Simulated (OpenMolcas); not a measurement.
# C3H5I (allyl iodide): a chain of runs

Wanted: the energy (singlet C3H5I, HF/ANO-R0), then the energy (singlet C3H5I, CASSCF(8,7)/ANO-R1), then a single-point energy (singlet C3H5I, CASPT2(8,7)/ANO-R1), then the energy (doublet C3H5I+, CASPT2(7,7)/ANO-R1) of C3H5I. 

The calculation is run with OpenMolcas 26.06.

## (1) Starting point

C3H5I has 9 atoms, charge 0, and is taken as a singlet. As SMILES, `C=CCI`. The coordinates come from a GFN2-xTB relaxation. This is a higher conformer, about 8 kJ/mol above the lowest found by a separate search.

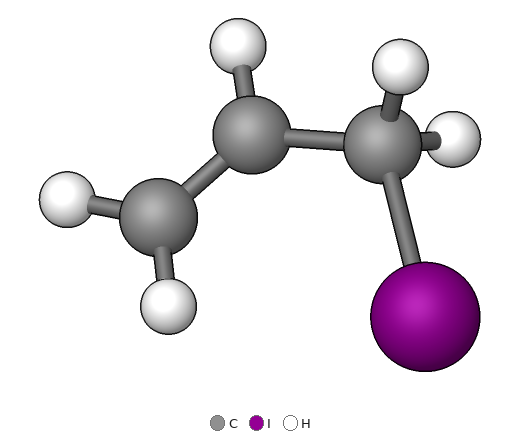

The structure, seen from a chosen angle (carbon grey, iodine purple, hydrogen white).

## (2) A single-point energy at HF/ANO-R0 (sfX2C) (run 1)

geom.xyz reads:

```xyz
9

C     -0.142650     1.226620    -0.671420
C      0.546120     0.186560    -0.248740
C      0.064850    -0.974320     0.547330
I     -2.032480    -0.964470     1.061580
H      0.320870     2.011260    -1.243280
H     -1.193760     1.343280    -0.467030
H      1.604300     0.105070    -0.474090
H      0.231310    -1.902730     0.001700
H      0.601430    -1.031270     1.493960
```

step1.input reads:

```
&GATEWAY
  COORD
  geom.xyz
  BASIS
  ANO-R0
  GROUP
  NoSym

&SEWARD

&SCF
  PRORBITALS
  1 1
```

The run is started by

```console
$ export MOLCAS_MEM=1860
$ pymolcas step1.input > step1.log
```

Standard output, cut to the lines that bear on the results:

```text
--- Start Module: gateway ---
[...]
--- Stop Module: gateway /rc=_RC_ALL_IS_WELL_ ---
--- Start Module: seward ---
[...]
      Basis functions           47
--- Stop Module: seward /rc=_RC_ALL_IS_WELL_ ---
[...]
--- Start Module: scf ---
[...]
       Convergence after  11 Iterations
[...]
::    Total SCF energy                              -7228.7398076301
[...]
      Total spin, S                                     0.0000000000
[...]
      Total electronic charge=   76.000000
      Total            charge=   -0.000000
[...]
      Dipole Moment (debye):
      Origin of the operator (angstrom)=   -1.4930   -0.6943    0.7714
                   X=  8.8840E-01               Y= -3.9585E-01               Z=  1.0951E-02           Total=  9.7266E-01
      Quadrupole Moment (debye*angstrom):
[...]
--- Stop Module: scf /rc=_RC_ALL_IS_WELL_ ---
[...]
```

It took 4.8 s on 1 thread of AMD EPYC 9R45 (Zen 5), shared host; peak memory 0.42 GiB.

## (3) The energy at CASSCF(8,7)/ANO-R1 (sfX2C, RICD fitting) (run 2)

geom.xyz is that of step 2.

step2.input reads:

```
* C3H5I CASSCF

&GATEWAY
  Coord = geom.xyz
  Basis = ANO-R0
  Group = NoSym

&SEWARD

&RASSCF
  FileOrb = $CurrDir/step1.ScfOrb
  Spin = 1
  Nactel = 8 0 0
  Inactive = 34
  Ras2 = 7
  OrbListing = Nothing
>>> COPY $Project.RunFile RUNFIL1
>>> COPY $Project.RasOrb INPORB

&GATEWAY
  Coord = geom.xyz
  Basis = ANO-R1
  Group = NoSym
  RICD

&SEWARD
>>> COPY $Project.RunFile RUNFIL2

&EXPBAS

&RASSCF
  FileOrb = $Project.ExpOrb
  Spin = 1
  Nactel = 8 0 0
  Inactive = 34
  Ras2 = 7
  OrbListing = Nothing
  OrbAppear = Compact
```

The run is started by

```console
$ export MOLCAS_MEM=1860
$ pymolcas step2.input > step2.log
```

Standard output, cut to the lines that bear on the results:

```text
--- Start Module: gateway ---
[...]
--- Stop Module: gateway /rc=_RC_ALL_IS_WELL_ ---
[...]
      Basis functions           47
[...]
      Number of active orbitals                  7
[...]
      Spin quantum number                      0.0
[...]
      Active orbitals                            7
[...]
      Number of CSFs                           490
[...]
      Number of root(s) required                 1
[...]
      Convergence after 33 iterations
[...]
      printout of CI-coefficients larger than  0.05 for root  1
      energy=   -7228.815295
      conf/sym  1111111     Coeff  Weight
             1  2222000   0.95620 0.91431
            10  2220002  -0.08012 0.00642
            60  u22du0d   0.05564 0.00310
           134  2022020  -0.21741 0.04727
           171  0222200  -0.15052 0.02266
      Natural orbitals and occupation numbers for root  1
      sym 1:   1.945435   1.900304   1.998837   1.979500   0.055172   0.099615   0.021138
      ************************************************************************************************************************
      *                                                    Final results                                                     *
[...]
::    RASSCF root number  1 Total energy:  -7228.81529456
[...]
      Basis functions          110
[...]
--- Start Module: expbas ---
[...]
--- Stop Module: expbas /rc=_RC_ALL_IS_WELL_ ---
--- Start Module: rasscf ---
[...]
      Convergence after 15 iterations
[...]
      Natural orbitals and occupation numbers for root  1
      sym 1:   1.957938   1.920077   1.999122   1.980462   0.042758   0.080041   0.019602
      ************************************************************************************************************************
      *                                                    Final results                                                     *
[...]
::    RASSCF root number  1 Total energy:  -7229.37899668
[...]
      Total electronic charge=   76.000000
      Total            charge=   -0.000000
[...]
      Dipole Moment (debye):
      Origin of the operator (angstrom)=   -1.4930   -0.6943    0.7714
                   X=  1.7195E+00               Y=  9.3327E-02               Z= -4.4866E-01           Total=  1.7795E+00
      Quadrupole Moment (debye*angstrom):
[...]
--- Stop Module: rasscf /rc=_RC_ALL_IS_WELL_ ---
[...]
```

Run time: 23 s. Hardware: 1 thread of AMD EPYC 9R45 (Zen 5), shared host; peak memory 0.42 GiB.

## (4) The energy at CASPT2(8,7)/ANO-R1 (sfX2C, RICD fitting, ipea shift 0.25 Eh, pt2 variant SS) (run 3)

geom.xyz is that of step 3.

step3.inp reads:

```
* C3H5I CASPT2

&GATEWAY
  Coord = geom.xyz
  Basis = ANO-R1
  Group = NoSym
  RICD

&SEWARD

&RASSCF
  FileOrb = $CurrDir/step2.RasOrb
  Spin = 1
  Nactel = 8 0 0
  Inactive = 34
  Ras2 = 7
  OrbListing = Nothing
  OrbAppear = Compact

&CASPT2
  Imaginary = 0.2
```

The run is started by

```console
$ export MOLCAS_MEM=1860
$ pymolcas step3.inp > step3.log
```

Standard output, cut to the lines that bear on the results:

```text
--- Start Module: gateway ---
[...]
--- Stop Module: gateway /rc=_RC_ALL_IS_WELL_ ---
[...]
      Basis functions          110
[...]
--- Start Module: rasscf ---
[...]
      Number of active orbitals                  7
[...]
      Spin quantum number                      0.0
[...]
      Active orbitals                            7
[...]
      Number of CSFs                           490
[...]
      Number of root(s) required                 1
[...]
      Convergence after  5 iterations
[...]
      printout of CI-coefficients larger than  0.05 for root  1
      energy=   -7229.378997
      conf/sym  1111111     Coeff  Weight
             1  2222000   0.96452 0.93030
            10  2220002  -0.08391 0.00704
           134  2022020  -0.19516 0.03809
           171  0222200  -0.13437 0.01805
      Natural orbitals and occupation numbers for root  1
      sym 1:   1.957940   1.920078   1.999122   1.980462   0.042756   0.080040   0.019603
      ************************************************************************************************************************
      *                                                    Final results                                                     *
[...]
::    RASSCF root number  1 Total energy:  -7229.37899668
[...]
      Total electronic charge=   76.000000
      Total            charge=   -0.000000
[...]
      Dipole Moment (debye):
      Origin of the operator (angstrom)=   -1.4930   -0.6943    0.7714
                   X=  1.7196E+00               Y=  9.3317E-02               Z= -4.4865E-01           Total=  1.7796E+00
      Quadrupole Moment (debye*angstrom):
[...]
--- Stop Module: rasscf /rc=_RC_ALL_IS_WELL_ ---
[...]
--- Start Module: caspt2 ---
[...]
      E2 (Variational):          -0.8203601635
      Total energy:           -7230.1993568424
[...]
      Reference weight:           0.82196
[...]
::    CASPT2 Root  1     Total energy:  -7230.19935684
[...]
--- Stop Module: caspt2 /rc=_RC_ALL_IS_WELL_ ---
[...]
```

Run time: 16 s. Hardware: 1 thread of AMD EPYC 9R45 (Zen 5), shared host; peak memory 0.28 GiB.

## (5) The doublet cation: the energy at CASPT2(7,7)/ANO-R1 (sfX2C, RICD fitting, ipea shift 0.25 Eh, pt2 variant SS) (run 4)

step4.input reads:

```
&GATEWAY
  Coord
  9
  angstrom
  C       -0.142650       1.226620      -0.671420
  C        0.546120       0.186560      -0.248740
  C        0.064850      -0.974320       0.547330
  I       -2.032480      -0.964470       1.061580
  H        0.320870       2.011260      -1.243280
  H       -1.193760       1.343280      -0.467030
  H        1.604300       0.105070      -0.474090
  H        0.231310      -1.902730       0.001700
  H        0.601430      -1.031270       1.493960
  Basis=ANO-R1
  Group=NoSym
  RICD

&SEWARD

&RASSCF
  FileOrb=$CurrDir/step2.RasOrb
  Spin=2
  Nactel=7 0 0
  Inactive=34
  Ras2=7
  OrbListing=Nothing
  OrbAppear=Compact

&CASPT2
  Imaginary=0.2
```

The run is started by

```console
$ export MOLCAS_MEM=1860
$ pymolcas step4.input > step4.log
```

Standard output, cut to the lines that bear on the results:

```text
--- Start Module: gateway ---
[...]
--- Stop Module: gateway /rc=_RC_ALL_IS_WELL_ ---
[...]
      Basis functions          110
[...]
--- Start Module: rasscf ---
[...]
      Number of active orbitals                  7
[...]
      Spin quantum number                      0.5
[...]
      Active orbitals                            7
[...]
      Number of CSFs                           784
[...]
      Number of root(s) required                 1
[...]
      Convergence after 22 iterations
[...]
      printout of CI-coefficients larger than  0.05 for root  1
      energy=   -7229.052467
      conf/sym  1111111     Coeff  Weight
             3  2u22000  -0.98048 0.96134
            70  2u20002   0.05601 0.00314
           224  0u22200  -0.13088 0.01713
      Natural orbitals and occupation numbers for root  1
      sym 1:   1.959048   1.000443   1.983078   1.979986   0.041158   0.017653   0.018634
      ************************************************************************************************************************
      *                                                    Final results                                                     *
[...]
::    RASSCF root number  1 Total energy:  -7229.05246665
[...]
      Total electronic charge=   75.000000
      Total            charge=    1.000000
[...]
      Dipole Moment (debye):
      Origin of the operator (angstrom)=   -1.4930   -0.6943    0.7714
                   X=  8.2420E+00               Y=  5.1599E+00               Z= -4.9982E+00           Total=  1.0933E+01
      Center of Charge (angstrom)
[...]
--- Stop Module: rasscf /rc=_RC_ALL_IS_WELL_ ---
[...]
--- Start Module: caspt2 ---
[...]
      E2 (Variational):          -0.7761661438
      Total energy:           -7229.8286327924
[...]
      Reference weight:           0.83272
[...]
::    CASPT2 Root  1     Total energy:  -7229.82863279
[...]
--- Stop Module: caspt2 /rc=_RC_ALL_IS_WELL_ ---
[...]
```

Wall time 23 s (1 thread of AMD EPYC 9R45 (Zen 5), shared host); peak memory 0.28 GiB.

## (6) The series

| run | level | integral approximation | active rule | partner | energy (Eh) | dipole moment (D) of the reference | wall time |
| --- | --- | --- | --- | --- | --- | --- | --- |
| 1 | HF/ANO-R0 (sfX2C) | none | – | base | -7228.739808 | 0.97 | 4.8 s |
| 2 | CASSCF(8,7)/ANO-R1 (sfX2C, RICD fitting) | RICD | frontier window | base | -7229.378997 | 1.78 | 23 s |
| 3 | CASPT2(8,7)/ANO-R1 (sfX2C, RICD fitting, ipea shift 0.25 Eh, pt2 variant SS) | RICD | frontier window | base | -7230.199357 | 1.78 | 16 s |
| 4 | CASPT2(7,7)/ANO-R1 (sfX2C, RICD fitting, ipea shift 0.25 Eh, pt2 variant SS) | RICD | frontier window | cation | – | – | 23 s |

## (7) Summary of results

| quantity | value |
| --- | --- |
| run 3, CASPT2(8,7)/ANO-R1: total energy | -7230.19936 Eh |
| run 3, CASPT2(8,7)/ANO-R1: dipole moment (CASSCF density) | 1.78 D |

In words: In run 1 the basis is minimal, so the values are rough. All runs together took 67 s, the longest 23 s. 1 of the 4 runs ended normally but are set aside, since settings or state are in doubt.
